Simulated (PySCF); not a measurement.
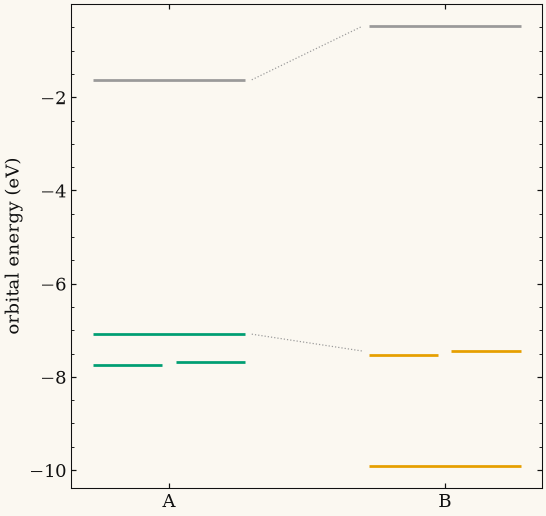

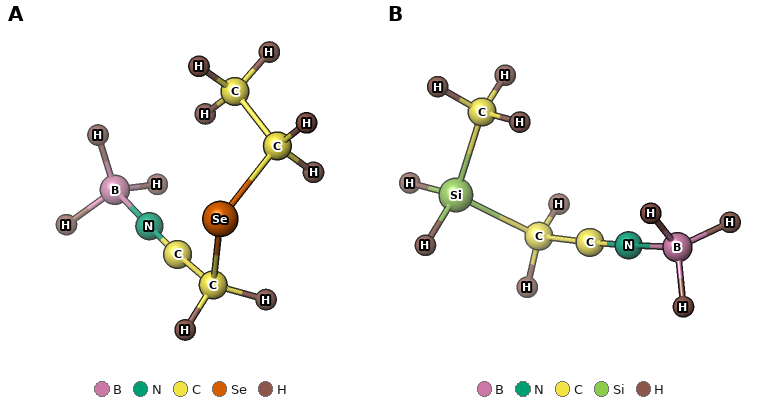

Related molecules: A is C₄H₁₀BNSe, SMILES [BH3-][N+]#CC[Se]CC; B is C₃H₁₀BNSi, SMILES [BH3-][N+]#CC[SiH2]C. Frontier orbital energies, PBE0/def2-SVPD, PySCF, at a GFN2-xTB geometry (no frequency check); drawn are at most three filled levels and, in grey, the LUMO with any level within 0.03 eV of it; dotted lines join the HOMOs and the LUMOs.

**What does the change do to the frontier levels?**

From A to B the HOMO falls by 0.36 eV and the LUMO rises by 1.15 eV, so the separation goes from 5.46 to 6.97 eV.

Caveats, for all or some of the runs: one conformer of a flexible molecule; spin-orbit coupling is left out, and with Se it can shift these levels and split any degenerate set; the tight-binding geometry is rougher than a DFT one and adds to the error.

Of two timed runs behind this (TDDFT PBE0/def2-SVPD; inputs of 16 to 17 atoms), the shorter took 30 s of wall time and the longer 56 s, on one thread of Arm Neoverse V2. The hosts were shared, so the times are rough.
